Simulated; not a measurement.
**TiH2: from a guess to a relaxed structure**

Where does this trial cell of TiH2 go when cell and atoms are let free?

Method: DFT PBE, scalar-relativistic, plane waves, PAW.

## 1. The system as given

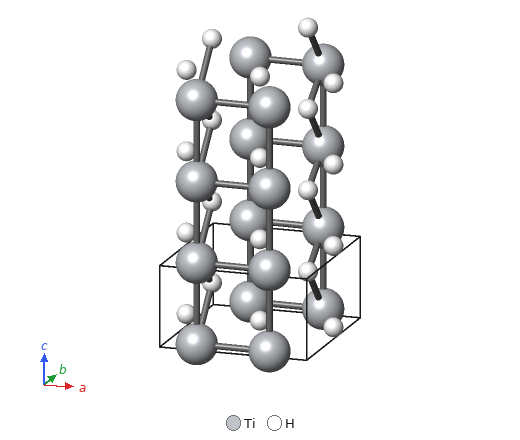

Start, viewed slightly off an axis; titanium light grey, hydrogen white. 1×1×4 cells are drawn. Atoms on the faces are drawn again on the opposite ones.

As a file:

```cif
data_structure
_symmetry_space_group_name_H-M 'Pma2'
_symmetry_Int_Tables_number 28
_cell_length_a 4.6725
_cell_length_b 5.0525
_cell_length_c 2.5444
_cell_angle_alpha 90.000
_cell_angle_beta 90.000
_cell_angle_gamma 90.000
_cell_volume 60.07
loop_
_atom_site_label
_atom_site_type_symbol
_atom_site_symmetry_multiplicity
_atom_site_Wyckoff_symbol
_atom_site_fract_x
_atom_site_fract_y
_atom_site_fract_z
_atom_site_occupancy
Ti1 Ti 2 c 0.25000 0.00651 0.07358 1
H1 H 2 c 0.25000 0.28954 0.67828 1
H2 H 2 b 0.00000 0.50000 0.14487 1
```

Recipe of the guess: random cell by space group and Wyckoff sites (Pma2, No. 28). The dimensions are guesses.

## 2. Probe: one point on a coarse mesh

input.yaml reads:

```yaml
crystal:
  lattice:
    - [4.67248953, 0.0, 0.0]
    - [0.0, 5.05245548, 0.0]
    - [0.0, 0.0, 2.54443384]
  atoms:
    - { symbol: Ti, position: [0.25, 0.00651222, 0.07357921] }
    - { symbol: Ti, position: [0.75, 0.99348778, 0.07357921] }
    - { symbol: H, position: [0.25, 0.28953981, 0.67827827] }
    - { symbol: H, position: [0.75, 0.71046019, 0.67827827] }
    - { symbol: H, position: [0.0, 0.5, 0.14486656] }
    - { symbol: H, position: [0.5, 0.5, 0.14486656] }
basis:
  ecutwfc: 420
kpoints:
  mp_grid: { grid: [4, 4, 6] }
hamiltonian:
  xc: pbe
scf:
  occupations: { method: gaussian, width: 0.1 }
  lower_state_search: "off"
output:
  forces: true
  stress: true
  eigenvalues: true
```

Started as:

```
dft run input.yaml --threads 1 --pin off --max-ram 2560MiB --backend cpu --events-out ev --progress --plain --runs-dir out
```

The log of the run (excerpt; [...] marks lines left out):

```text
Warning: RAYON_NUM_THREADS=1 ignored (pool sized by the plan → 1); use --threads N
[...]
Pseudopotentials: kind: paw
Pseudopotential: Ti, paw, valence charge 12, recommended cutoff 420 eV (normal), Ti.paw
Pseudopotential: H, paw, valence charge 1, recommended cutoff 420 eV (normal), H.paw
Functional definition: PBE
[...]
Crystal: 6 atoms, lattice volume = 60.068 Å³
Basis set: ecut = 420 eV, 1183 PW (Γ), exchange–correlation on 64×72×36 points (8 copies of the dense FFT grid, shifted against one another)
Bands: 20, of which v1, the nominal top of the filled ones, is band 14 counted from 1 (13 counted from 0)
Symmetry: 4 space group operations
Space group: Pma2 (ITA 28), of the structure as read, at distance tolerance 3.9e-5 Å
[...]
  atom   1  Ti     0.00000000    -0.40287336     1.25524222
  atom   2  Ti     0.00000000     0.40287336     1.25524222
  atom   3  H      0.00000000    -0.01574901    -1.05770078
  atom   4  H      0.00000000     0.01574901    -1.05770078
  atom   5  H      0.00000000    -0.00000000    -0.19751919
  atom   6  H      0.00000000     0.00000000    -0.19751919
[...]
--- Stress (GPa, compression-positive) ---
        7.733072       0.000000       0.000000
        0.000000     -24.593953       0.000000
        0.000000       0.000000      16.767448
  P = ⅓ Tr σ = -0.0311 GPa (-0.311 kbar)
--- Band table (eV; the first three rows and the last of 36) ---
  k-point 0: bands = ["-49.7250", "-49.3120", "-26.9046", "-26.0290", "-25.7349", "-25.3176", "-25.0877", "-24.7486", "-0.6619", "3.0543", "4.2332", "5.1287", "5.4361", "5.6128", "6.6750", "8.2450", "8.6388", "8.6663", "9.8652", "10.3822"]
[...]
```

Wall time 3.2 s (1 thread of Arm Neoverse V2, shared host); peak memory 0.33 GiB.

The probe gives pressure 0.0 GPa, largest force 1.32 eV/Å, gap on this mesh none (metal). A guess like this is first relaxed loosely on the coarse mesh.

(Continued in part 2 of 3.)
